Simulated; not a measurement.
## Simulated STM of W(100)-(2x1)-O, hollow site

Wanted: filled- and empty-state images of W(100)-(2x1)-O, hollow site.

Method: plane-wave DFT, PBE, built-in PAW, in the first sound run; inputs show where later runs differ.

## Step 1: The starting structure

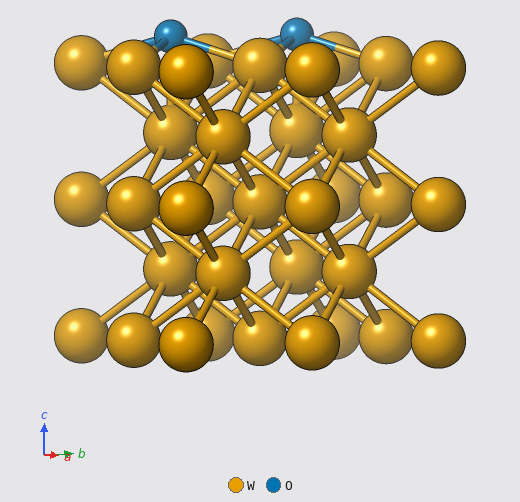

Start, viewed from the side, with the c axis up; tungsten orange, oxygen blue. 1×2×1 cells are drawn. Some periodic images of atoms are drawn too.

The cell holds 11 atoms: 10 W and 1 O. Cell: a = 6.320 Å, b = 3.160 Å, c = 23.963 Å, α = 90.0°, β = 90.0°, γ = 90.0°. Vacuum lies along c.

## Step 2: Relaxing the slab

The structure is relaxed first, because levels and dipoles at a surface follow the positions of the outer atoms.

The input, input.yaml:

```yaml
crystal:
  lattice:
    - [6.32, 0.0, 0.0]
    - [0.0, 3.16, 0.0]
    - [0.0, 0.0, 23.9630676481]
  atoms:
    - { symbol: W, position: [0.0, 0.0, 0.3547125153] }
    - { symbol: W, position: [0.5, 0.0, 0.3547125153] }
    - { symbol: W, position: [0.25, 0.5, 0.4206473123] }
    - { symbol: W, position: [0.75, 0.5, 0.4206473123] }
    - { symbol: W, position: [0.0, 0.0, 0.4865821092] }
    - { symbol: W, position: [0.5, 0.0, 0.4865821092] }
    - { symbol: W, position: [0.25, 0.5, 0.5525169062] }
    - { symbol: W, position: [0.75, 0.5, 0.5525169062] }
    - { symbol: W, position: [0.0, 0.0, 0.6184517032] }
    - { symbol: W, position: [0.5, 0.0, 0.6184517032] }
    - { symbol: O, position: [0.25, 0.5, 0.6452874847] }
kpoints:
  mp_grid: { grid: [5, 9, 1] }
hamiltonian:
  xc: pbe
scf:
  occupations: { method: fermi_dirac, width: 0.1 }
  convergence: { dr2_threshold: 1.0e-08 }
efield:
  axis: 3
  dipole_correction: true
  ramp_position: 0.97
  ramp_width: 0.06
relax:
  f_tol: 0.015
  max_steps: 90
  constraints: [{ sites: [0, 1, 2, 3] }]
output:
  write_potential: true
  write_density: true
  volumetric_format: npy
```

Launch:

```console
$ dft run input.yaml --threads 4 --pin off --max-ram 6144MiB --backend cpu --events-out ev --progress --plain --runs-dir out
```

Planned after this: images and spectra; varying the input; varying the input: kpoints.mp_grid.shift = [0.5, 0.5, 0.0]. Settings of the main run: cutoff 420 eV, 10×20×1 k-mesh, Fermi-Dirac occupations, smearing width 0.05 eV, surface W(100)-(2x1)-O, hollow site, biases (-0.1, -0.5, -1, 0.1, 0.5, 1) V, heights (2.5, 4) Å, PAW set soft 2.

What does the calculation give for the empty states, sample bias +0.1 V, setpoint the mean density at 4 Å; and empty states, sample bias +1 V, setpoint the mean density at 4 Å?

The bright spots lie over a site between the upper atoms in the filled states and over a site between the upper atoms in the empty states, with corrugations from 0.58 to 0.90 Å. Between 3 and 5 Å the density falls as exp(−2κz) with κ from 1.01 to 1.08 Å⁻¹, so the current drops by a factor of 7.5 to 8.6 per ångström. Windows of 0.1 eV or less hold few states of the mesh, so their images are sensitive to sampling.

| Property | Result |
| --- | --- |
| work function | 4.08 eV |
| filled states, sample bias -0.1 V, setpoint the mean density at 4 Å | corrugation 0.80 Å, highest 1.4 Å off the nearest upper atom (W) |
| filled states, sample bias -0.5 V, setpoint the mean density at 4 Å | corrugation 0.78 Å, highest 1.4 Å off the nearest upper atom (W) |
| filled states, sample bias -1 V, setpoint the mean density at 4 Å | corrugation 0.73 Å, highest 1.4 Å off the nearest upper atom (W) |
| empty states, sample bias +0.1 V, setpoint the mean density at 4 Å | corrugation 0.90 Å, highest 1.4 Å off the nearest upper atom (W) |
| empty states, sample bias +0.5 V, setpoint the mean density at 4 Å | corrugation 0.85 Å, highest 1.4 Å off the nearest upper atom (W) |
| empty states, sample bias +1 V, setpoint the mean density at 4 Å | corrugation 0.58 Å, highest 1.4 Å off the nearest upper atom (W) |

The Tersoff-Hamann model takes an s-wave tip and leaves out forces between tip and sample. Images nearer than 3 Å are at the edge of what it can describe. The in-plane cell was held at the value typed in, not relaxed. Spin-orbit coupling is left out, which matters for the bands of elements this heavy.

Wall times in the study that this comes from, which may hold more runs than are used here (PBE, W10O, 11 atoms, cutoff 420 eV), all on 4 threads of Arm Neoverse V1, shared host:

| run | k-mesh | wall time |
| --- | --- | --- |
| relaxation of atoms | 5×9×1 | 3.7 min |
| SCF and DOS | 10×20×1 | 3.6 min |
| SCF (altered settings) | 3×5×1 | 15 s |
| SCF (altered settings) | 10×20×1 | 2.2 min |

[Logs are printed without paths, hosts, clocks, repeated set-up lines and the standing remarks that a program may print on its own settings, such as how far it seeks lower states.]

[Hosts, paths, dates, database ids (printed as entryN), source tags and the programs' standing remarks are cut or masked in the printed files.]
